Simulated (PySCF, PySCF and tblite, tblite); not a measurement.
# C6H6O2: telling isomers apart by computed NMR, part 3 of 4

PySCF and tblite. Atoms count from 0. Earlier steps stand in the parts before.

### 17 GFN2-xTB relaxation, isomer D, conformer 1

Job settings and geometry (Å):

```
{"job": {"xc": "GFN2-xTB", "basis": "xTB", "kind": "relax"}, "charge": 0, "multiplicity": 1}
C     -2.094400     0.052400    -0.016900
C     -0.623400    -0.123900    -0.010000
C      0.229200     1.039100    -0.037900
C      1.551400     0.929400    -0.037400
C      2.195100    -0.406800     0.034100
O      3.413700    -0.499300     0.034700
O      1.373100    -1.495300     0.061000
C     -0.014300    -1.319300     0.054200
H     -2.625500    -0.907400     0.019600
H     -2.431700     0.643000     0.853000
H     -2.420300     0.572900    -0.929200
H     -0.247800     2.020300    -0.080600
H      2.209300     1.778500    -0.048500
H     -0.514900    -2.284000     0.081800
```

What it wrote:

```text
step      E/eV     max force
  0    -653.55739    1.581
  1    -653.64641    1.449
  2    -653.67413    0.789
  3    -653.68972    0.431
  4    -653.70064    0.253
  5    -653.70348    0.145
  6    -653.70573    0.146
  7    -653.70773    0.092
  8    -653.70837    0.051
  9    -653.70870    0.053
 10    -653.70900    0.054
 11    -653.70936    0.049
 12    -653.70965    0.043
 13    -653.70990    0.043
 14    -653.71016    0.057
 15    -653.71045    0.063
 16    -653.71073    0.052
 17    -653.71091    0.034
 18    -653.71091    0.034
 19    -653.71098    0.027
 20    -653.71107    0.032
 21    -653.71110    0.027
 22    -653.71112    0.020
 23    -653.71116    0.014
 24    -653.71116    0.009
 25    -653.71117    0.007
 26    -653.71118    0.006
 27    -653.71118    0.006
 28    -653.71119    0.007
 29    -653.71119    0.006
 30    -653.71120    0.005
 31    -653.71120    0.006
 32    -653.71120    0.008
 33    -653.71120    0.005
 34    -653.71121    0.003
```

Relaxing gained 0.154 eV and moved the atoms by 0.04 Å on average (rms).

### 18 Shieldings, isomer D, conformer 1: KT3/pcSseg-1

Job settings and geometry (Å):

```
{"job": {"xc": "KT3", "basis": "pcSseg-1", "kind": "nmr", "pop": false}, "charge": 0, "multiplicity": 1}
C     -2.105503     0.034496    -0.015527
C     -0.617400    -0.101522    -0.001559
C      0.218583     1.057386    -0.040409
C      1.562240     0.928975    -0.027522
C      2.195042    -0.373583     0.025842
O      3.380323    -0.589658     0.041152
O      1.335020    -1.452389     0.061473
C      0.009658    -1.298105     0.047690
H     -2.583207    -0.940247     0.019556
H     -2.437855     0.619990     0.840420
H     -2.427683     0.551627    -0.918128
H     -0.246842     2.031956    -0.080115
H      2.227669     1.776544    -0.055584
H     -0.510724    -2.245942     0.080544
```

What it wrote:

```text
coarse grid: 12408 points
cycle   1  E = -388.1526068771  dE =  1.393e+00  |g| = 1.046e+00  |ddm| = 3.666e+00
cycle   2  E = -385.1067215504  dE =  3.046e+00  |g| = 2.926e+00  |ddm| = 3.487e+00
cycle   3  E = -387.9983960462  dE = -2.892e+00  |g| = 1.165e+00  |ddm| = 3.456e+00
cycle   4  E = -388.3504613948  dE = -3.521e-01  |g| = 2.883e-01  |ddm| = 1.028e+00
cycle   5  E = -388.3462170760  dE =  4.244e-03  |g| = 2.988e-01  |ddm| = 4.064e-01
cycle   6  E = -388.3700923865  dE = -2.388e-02  |g| = 8.839e-02  |ddm| = 3.362e-01
cycle   7  E = -388.3717951155  dE = -1.703e-03  |g| = 4.038e-02  |ddm| = 1.230e-01
cycle   8  E = -388.3720813706  dE = -2.863e-04  |g| = 2.441e-02  |ddm| = 5.410e-02
cycle   9  E = -388.3722322268  dE = -1.509e-04  |g| = 5.974e-03  |ddm| = 2.457e-02
cycle  10  E = -388.3722385654  dE = -6.339e-06  |g| = 2.554e-03  |ddm| = 5.603e-03
final grid: 121896 points
cycle  11  E = -388.4406489185  dE = -2.296e-04  |g| = 1.754e-02  |ddm| = 8.350e-02
cycle  12  E = -388.4404277140  dE =  2.212e-04  |g| = 3.719e-02  |ddm| = 4.899e-02
cycle  13  E = -388.4406924021  dE = -2.647e-04  |g| = 5.967e-03  |ddm| = 3.994e-02
cycle  14  E = -388.4407015012  dE = -9.099e-06  |g| = 1.733e-03  |ddm| = 7.464e-03
cycle  15  E = -388.4407020135  dE = -5.123e-07  |g| = 6.855e-04  |ddm| = 1.759e-03
cycle  16  E = -388.4407021114  dE = -9.792e-08  |g| = 2.761e-04  |ddm| = 8.483e-04
cycle  17  E = -388.4407021305  dE = -1.914e-08  |g| = 6.907e-05  |ddm| = 3.147e-04
cycle  18  E = -388.4407021317  dE = -1.122e-09  |g| = 3.272e-05  |ddm| = 8.991e-05
cycle  19  E = -388.4407021319  dE = -2.630e-10  |g| = 7.363e-06  |ddm| = 3.253e-05
converged SCF energy = -388.4407021319

GIAO shielding tensors (ppm)
atom      isotropic    diamagn.    paramagn.     s11        s22        s33       span
  0 C      166.780     245.801     -79.021    155.815    158.283    186.243     30.428
  1 C       74.000     264.312    -190.312    -15.820     66.880    170.939    186.759
  2 C       47.361     251.205    -203.845    -58.072     47.290    152.864    210.935
  3 C       71.446     255.904    -184.457    -14.955     83.241    146.054    161.009
  4 C       33.910     246.574    -212.664    -58.465     73.010     87.185    145.650
  5 O      -61.971     397.738    -459.709   -284.667   -161.112    259.866    544.533
  6 O       32.601     398.461    -365.860   -162.905      9.430    251.278    414.183
  7 C       38.610     249.085    -210.475    -39.405     58.007     97.229    136.634
  8 H       30.048      29.313       0.735     26.117     28.854     35.171      9.054
  9 H       29.675      28.720       0.954     25.768     27.795     35.461      9.693
 10 H       29.674      28.713       0.961     25.769     27.791     35.462      9.693
 11 H       24.800      33.171      -8.371     22.821     23.049     28.529      5.708
 12 H       25.643      30.986      -5.344     23.078     24.824     29.026      5.949
 13 H       24.360      31.612      -7.252     20.877     24.859     27.346      6.469
```

Run time: 32 s. Hardware: 1 thread of Arm Neoverse V1, shared host.

This run: HOMO -5.82 eV, LUMO -2.53 eV; dipole 4.98 D.

### 19 Single-point energy, isomer D, conformer 1: PBE0/def2-SVP

The job, as its differences from that of step 18:

```diff
@@ -1,2 +1,2 @@
-{"job": {"xc": "KT3", "basis": "pcSseg-1", "kind": "nmr", "pop": false}, "charge": 0, "multiplicity": 1}
+{"job": {"xc": "PBE0", "basis": "def2-SVP", "kind": "sp"}, "charge": 0, "multiplicity": 1}
 C     -2.105503     0.034496    -0.015527
```

What it wrote:

```text
coarse grid: 12408 points
cycle   1  E = -381.7441736257  dE =  1.534e+00  |g| = 8.841e-01  |ddm| = 4.277e+00
cycle   2  E = -381.2334025513  dE =  5.108e-01  |g| = 1.803e+00  |ddm| = 3.500e+00
cycle   3  E = -381.8885742522  dE = -6.552e-01  |g| = 2.898e-01  |ddm| = 2.821e+00
cycle   4  E = -381.9045771967  dE = -1.600e-02  |g| = 1.030e-01  |ddm| = 3.504e-01
cycle   5  E = -381.9062879201  dE = -1.711e-03  |g| = 3.317e-02  |ddm| = 9.345e-02
cycle   6  E = -381.9065389759  dE = -2.511e-04  |g| = 9.934e-03  |ddm| = 4.125e-02
cycle   7  E = -381.9065618598  dE = -2.288e-05  |g| = 3.597e-03  |ddm| = 1.318e-02
cycle   8  E = -381.9065648838  dE = -3.024e-06  |g| = 9.574e-04  |ddm| = 4.575e-03
final grid: 121896 points
cycle   9  E = -381.9734678078  dE = -1.711e-05  |g| = 1.273e-02  |ddm| = 3.684e-02
cycle  10  E = -381.9734044249  dE =  6.338e-05  |g| = 2.182e-02  |ddm| = 3.499e-02
cycle  11  E = -381.9734999852  dE = -9.556e-05  |g| = 2.437e-03  |ddm| = 2.502e-02
cycle  12  E = -381.9735011878  dE = -1.203e-06  |g| = 4.766e-04  |ddm| = 2.663e-03
cycle  13  E = -381.9735012288  dE = -4.100e-08  |g| = 1.602e-04  |ddm| = 5.534e-04
cycle  14  E = -381.9735012334  dE = -4.587e-09  |g| = 6.733e-05  |ddm| = 2.265e-04
cycle  15  E = -381.9735012346  dE = -1.167e-09  |g| = 1.305e-05  |ddm| = 8.209e-05
cycle  16  E = -381.9735012346  dE = -3.922e-11  |g| = 5.275e-06  |ddm| = 2.071e-05
converged SCF energy = -381.9735012346
```

Wall time 7.7 s (1 thread of Arm Neoverse V1, shared host).

In short: HOMO -6.74 eV, LUMO -1.63 eV; dipole 5.07 D.

### 20 Couplings, isomer D, conformer 1: B3LYP/6-31G*+pcJ-1

The job, as its differences from that of step 19:

```diff
@@ -1,2 +1,2 @@
-{"job": {"xc": "PBE0", "basis": "def2-SVP", "kind": "sp"}, "charge": 0, "multiplicity": 1}
+{"job": {"xc": "B3LYP", "basis": {"default": "6-31G*", "H": "pcJ-1"}, "nuclei": ["H", "F", "P", "Si", "B"], "kind": "j"}, "charge": 0, "multiplicity": 1}
 C     -2.105503     0.034496    -0.015527
```

What it wrote:

```text
coarse grid: 12408 points
cycle   1  E = -382.5650821713  dE =  1.556e+00  |g| = 9.577e-01  |ddm| = 3.774e+00
cycle   2  E = -381.9125018014  dE =  6.526e-01  |g| = 1.998e+00  |ddm| = 2.829e+00
cycle   3  E = -382.7225872319  dE = -8.101e-01  |g| = 3.785e-01  |ddm| = 2.309e+00
cycle   4  E = -382.7511113454  dE = -2.852e-02  |g| = 1.254e-01  |ddm| = 4.070e-01
cycle   5  E = -382.7534966454  dE = -2.385e-03  |g| = 4.930e-02  |ddm| = 1.174e-01
cycle   6  E = -382.7540417754  dE = -5.451e-04  |g| = 1.402e-02  |ddm| = 5.413e-02
cycle   7  E = -382.7540891310  dE = -4.736e-05  |g| = 4.794e-03  |ddm| = 1.673e-02
cycle   8  E = -382.7540944880  dE = -5.357e-06  |g| = 1.328e-03  |ddm| = 4.838e-03
final grid: 121896 points
cycle   9  E = -382.6868348650  dE = -3.344e-05  |g| = 6.618e-03  |ddm| = 2.927e-02
cycle  10  E = -382.6868214871  dE =  1.338e-05  |g| = 1.043e-02  |ddm| = 1.438e-02
cycle  11  E = -382.6868445924  dE = -2.311e-05  |g| = 2.410e-03  |ddm| = 1.018e-02
cycle  12  E = -382.6868457192  dE = -1.127e-06  |g| = 4.069e-04  |ddm| = 2.137e-03
cycle  13  E = -382.6868457467  dE = -2.756e-08  |g| = 1.761e-04  |ddm| = 4.592e-04
cycle  14  E = -382.6868457526  dE = -5.836e-09  |g| = 5.717e-05  |ddm| = 1.836e-04
cycle  15  E = -382.6868457534  dE = -8.041e-10  |g| = 1.350e-05  |ddm| = 6.215e-05
converged SCF energy = -382.6868457534

Indirect spin-spin couplings (Hz)
  i      j    bonds     total        FC       PSO       DSO        SD
  8 H    9 H    2    -14.373   -13.868     2.161    -2.666         -
  8 H   10 H    2    -14.380   -13.876     2.161    -2.665         -
  8 H   11 H    4     -0.371     0.103     1.156    -1.630         -
  8 H   13 H    4      0.250    -0.310    -1.106     1.665         -
  9 H   10 H    2    -17.535   -17.147     2.197    -2.586         -
  9 H   11 H    4     -0.354    -0.611    -0.429     0.685         -
  9 H   12 H    5      0.323     0.620     0.600    -0.897         -
  9 H   13 H    4     -2.735    -2.390     0.743    -1.088         -
 10 H   11 H    4     -0.356    -0.611    -0.426     0.681         -
 10 H   12 H    5      0.324     0.621     0.600    -0.898         -
 10 H   13 H    4     -2.739    -2.395     0.742    -1.086         -
 11 H   12 H    3     10.440    10.756     0.142    -0.458         -
 11 H   13 H    4      1.838     2.531     1.303    -1.995         -
 12 H   13 H    5      0.645     1.359     1.266    -1.979         -
```

Wall time 19 s (1 thread of Arm Neoverse V1, shared host).

In short: HOMO -6.31 eV, LUMO -1.54 eV; dipole 4.97 D.

### 21 Averages, isomer D: properties at KT3/pcSseg-1

Job settings and geometry (Å):

```
{"job": {"study": "conf", "smiles": "Cc1ccc(=O)oc1", "search": {"seed": 9835, "n_embed": 45, "ff_keep": 10, "window": 2.5, "nmax": 3, "temps": [250, 298.15, 350], "t_ref": 298.15, "order": 0.0005}, "level": {"nmr": {"xc": "KT3", "basis": "pcSseg-1"}, "sp": {"xc": "PBE0", "basis": "def2-SVP"}, "j": {"xc": "B3LYP", "basis": {"default": "6-31G*", "H": "pcJ-1"}, "nuclei": ["H", "F", "P", "Si", "B"]}}, "kind": "conf"}, "charge": 0, "multiplicity": 1}
C     -2.105503     0.034496    -0.015527
C     -0.617400    -0.101522    -0.001559
C      0.218583     1.057386    -0.040409
C      1.562240     0.928975    -0.027522
C      2.195042    -0.373583     0.025842
O      3.380323    -0.589658     0.041152
O      1.335020    -1.452389     0.061473
C      0.009658    -1.298105     0.047690
H     -2.583207    -0.940247     0.019556
H     -2.437855     0.619990     0.840420
H     -2.427683     0.551627    -0.918128
H     -0.246842     2.031956    -0.080115
H      2.227669     1.776544    -0.055584
H     -0.510724    -2.245942     0.080544
```

What it wrote:

```text
conformer  sym    E(xTB)   E(DFT)   G(298.15 K)  weight  dipole/D
    1     Cs      0.000    0.000    0.000   1.0000    5.074

mean shielding (ppm) by class
class atoms           250 K   298.15 K      350 K
  0 C  0             166.78     166.78     166.78
  1 C  1               74.0       74.0       74.0
  2 C  2             47.361     47.361     47.361
  3 C  3             71.446     71.446     71.446
  4 C  4              33.91      33.91      33.91
  5 O  5            -61.971    -61.971    -61.971
  6 O  6             32.601     32.601     32.601
  7 C  7             38.611     38.611     38.611
  8 H  8,9,10        29.799     29.799     29.799
  9 H  11              24.8       24.8       24.8
 10 H  12            25.643     25.643     25.643
 11 H  13             24.36      24.36      24.36
```

The search (ETKDG and KDG, MMFF94s, GFN2-xTB) embedded 45 structures, kept 1 distinct ones after the force field and 1 after xTB; 1 was carried on (window 2.5 kcal/mol at the search's own energies). Energies: PBE0/def2-SVP with D3(BJ).

The conformers at 298 K:

```
no.  group  mirror pair  ΔE xTB  ΔE DFT    ΔG  weight (%)  μ (D)     A, B, C (GHz)
  1     Cs           no    0.00    0.00  0.00       100.0   5.07  5.59, 1.58, 1.24
```

Energies in kcal/mol. ΔG holds xTB vibrations and rotation, symmetry numbers and mirror pairs.

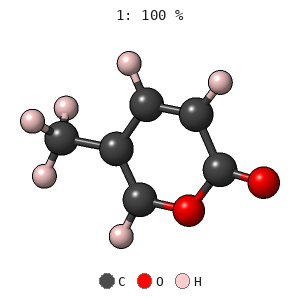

The one conformer.

Shifts against references run at the same level (17O H2O 330.8, 1H TMS 31.76, 13C TMS 184.7 ppm of shielding), by class of atoms, at 298 K:

```
      atoms                                         environment  average
         C4                                ring carbonyl carbon    150.8
         C7                 aromatic CH next to the ring oxygen    146.1
         C2                                         aromatic CH    137.4
         C3                                         aromatic CH    113.3
         C1                         substituted aromatic carbon    110.7
         C0                   methyl carbon on an aromatic ring     17.9
        H13  hydrogen on an aromatic CH next to the ring oxygen     7.40
        H11                          hydrogen on an aromatic CH     6.96
        H12                          hydrogen on an aromatic CH     6.12
H8, H9, H10     hydrogen on a methyl carbon on an aromatic ring     1.96
         O5                                     carbonyl oxygen    392.8
         O6                                aromatic ring oxygen    298.2
```

Couplings (Hz, B3LYP/6-31G*+pcJ-1; one pair named for each class), from conformers that hold 100 % of the weight:

```
   pair  bonds  average
  H8–H9      2    -15.4
H11–H12      3     10.4
H11–H13      4      1.8
 H8–H13      4     -1.7
```

Effective distances for nuclear Overhauser effects, ⟨r⁻⁶⟩^(−1/6) over all pairs of two classes (Å): H11···H12 2.49; H8···H13 2.85; H8···H11 2.92.

### 22 Shieldings, isomer C, conformer 1: PBE/pcSseg-1 in cyclohexane

Job settings and geometry (Å):

```
{"job": {"xc": "PBE", "basis": "pcSseg-1", "solvent": "cyclohexane", "grid": 3, "scf": {"guess": "atom"}, "kind": "nmr", "pop": false}, "charge": 0, "multiplicity": 1}
C      2.155523    -0.569258     0.003628
C      0.712807    -0.174310     0.001006
C      0.244245     1.095479     0.081452
C     -1.164048     1.299617     0.066230
C     -2.003079     0.241478    -0.026824
C     -1.500095    -1.114661    -0.112780
O     -2.160222    -2.115553    -0.198075
O     -0.115682    -1.219750    -0.090939
H      2.349459    -1.235436     0.845035
H      2.385703    -1.114926    -0.912121
H      2.797797     0.305593     0.076964
H      0.922391     1.933966     0.155455
H     -1.546220     2.312867     0.130313
H     -3.079258     0.354421    -0.041510
```

What it wrote:

```text
final grid: 171720 points
cycle   1  E = -381.6821375936  dE =  2.296e+00  |g| = 1.519e+00  |ddm| = 3.905e+00
cycle   2  E = -381.0380185560  dE =  6.441e-01  |g| = 2.226e+00  |ddm| = 3.603e+00
cycle   3  E = -382.0644258866  dE = -1.026e+00  |g| = 8.484e-01  |ddm| = 2.857e+00
cycle   4  E = -382.2082656454  dE = -1.438e-01  |g| = 1.667e-01  |ddm| = 7.730e-01
cycle   5  E = -382.2113517669  dE = -3.086e-03  |g| = 1.121e-01  |ddm| = 1.823e-01
cycle   6  E = -382.2138536047  dE = -2.502e-03  |g| = 2.819e-02  |ddm| = 9.855e-02
cycle   7  E = -382.2140084349  dE = -1.548e-04  |g| = 1.268e-02  |ddm| = 3.356e-02
cycle   8  E = -382.2140476543  dE = -3.922e-05  |g| = 3.255e-03  |ddm| = 1.309e-02
cycle   9  E = -382.2140500408  dE = -2.387e-06  |g| = 1.306e-03  |ddm| = 3.736e-03
cycle  10  E = -382.2140504298  dE = -3.890e-07  |g| = 2.258e-04  |ddm| = 1.030e-03
cycle  11  E = -382.2140504346  dE = -4.763e-09  |g| = 1.807e-04  |ddm| = 3.765e-04
cycle  12  E = -382.2140504422  dE = -7.590e-09  |g| = 6.497e-05  |ddm| = 2.206e-04
cycle  13  E = -382.2140504432  dE = -9.873e-10  |g| = 1.388e-05  |ddm| = 6.987e-05
converged SCF energy = -382.2140504432

GIAO shielding tensors (ppm)
atom      isotropic    diamagn.    paramagn.     s11        s22        s33       span
  0 C      158.097     247.405     -89.308    140.977    148.243    185.071     44.094
  1 C       11.352     254.918    -243.566    -81.894     18.561     97.389    179.283
  2 C       73.667     255.797    -182.131    -24.070     83.863    161.208    185.278
  3 C       35.255     252.461    -217.206    -82.433     26.072    162.125    244.558
  4 C       63.254     256.552    -193.298    -25.524     69.668    145.617    171.141
  5 C       22.043     244.927    -222.884    -72.552     64.303     74.378    146.930
  6 O      -62.287     399.127    -461.414   -290.896   -153.229    257.262    548.158
  7 O        4.302     404.979    -400.677   -194.940    -24.531    232.376    427.316
  8 H       29.042      27.970       1.071     25.440     27.317     34.367      8.927
  9 H       29.044      27.969       1.075     25.435     27.330     34.367      8.932
 10 H       29.524      29.043       0.481     25.458     28.762     34.352      8.894
 11 H       25.471      32.914      -7.443     23.567     24.448     28.397      4.830
 12 H       24.204      30.127      -5.923     22.476     23.248     26.889      4.414
 13 H       25.369      30.013      -4.644     22.843     24.855     28.407      5.564
```

Wall time 23 s (1 thread of Arm Neoverse V1, shared host).

In short: HOMO -5.79 eV, LUMO -2.43 eV; dipole 5.26 D.

### 23 Single-point energy, isomer C, conformer 1: OLYP/pcseg-1 in cyclohexane

The job, as its differences from that of step 22:

```diff
@@ -1,2 +1,2 @@
-{"job": {"xc": "PBE", "basis": "pcSseg-1", "solvent": "cyclohexane", "grid": 3, "scf": {"guess": "atom"}, "kind": "nmr", "pop": false}, "charge": 0, "multiplicity": 1}
+{"job": {"xc": "OLYP", "basis": "pcseg-1", "solvent": "cyclohexane", "kind": "sp"}, "charge": 0, "multiplicity": 1}
 C      2.155523    -0.569258     0.003628
```

What it wrote:

```text
coarse grid: 12408 points
cycle   1  E = -382.2452029259  dE =  1.305e+00  |g| = 9.265e-01  |ddm| = 4.118e+00
cycle   2  E = -381.3030439155  dE =  9.422e-01  |g| = 2.251e+00  |ddm| = 3.587e+00
cycle   3  E = -382.3520518716  dE = -1.049e+00  |g| = 5.618e-01  |ddm| = 3.111e+00
cycle   4  E = -382.4204799983  dE = -6.843e-02  |g| = 1.422e-01  |ddm| = 6.538e-01
cycle   5  E = -382.4227166351  dE = -2.237e-03  |g| = 8.863e-02  |ddm| = 1.852e-01
cycle   6  E = -382.4244453525  dE = -1.729e-03  |g| = 2.630e-02  |ddm| = 1.051e-01
cycle   7  E = -382.4246225736  dE = -1.772e-04  |g| = 8.584e-03  |ddm| = 3.771e-02
cycle   8  E = -382.4246398572  dE = -1.728e-05  |g| = 2.418e-03  |ddm| = 9.246e-03
cycle   9  E = -382.4246412776  dE = -1.420e-06  |g| = 5.122e-04  |ddm| = 2.868e-03
final grid: 121896 points
cycle  10  E = -382.4962098918  dE =  1.773e-05  |g| = 2.563e-02  |ddm| = 5.518e-02
cycle  11  E = -382.4956324792  dE =  5.774e-04  |g| = 5.878e-02  |ddm| = 7.563e-02
cycle  12  E = -382.4963286825  dE = -6.962e-04  |g| = 6.745e-03  |ddm| = 5.992e-02
cycle  13  E = -382.4963387749  dE = -1.009e-05  |g| = 1.081e-03  |ddm| = 6.758e-03
cycle  14  E = -382.4963389843  dE = -2.094e-07  |g| = 5.459e-04  |ddm| = 1.634e-03
cycle  15  E = -382.4963390510  dE = -6.674e-08  |g| = 1.755e-04  |ddm| = 6.913e-04
cycle  16  E = -382.4963390593  dE = -8.258e-09  |g| = 2.633e-05  |ddm| = 1.993e-04
cycle  17  E = -382.4963390594  dE = -1.320e-10  |g| = 1.275e-05  |ddm| = 3.541e-05
converged SCF energy = -382.4963390594
```

It took 7.4 s on 1 thread of Arm Neoverse V1, shared host.

This run: HOMO -5.63 eV, LUMO -2.23 eV; dipole 5.23 D.

[end of part 3 of 4]
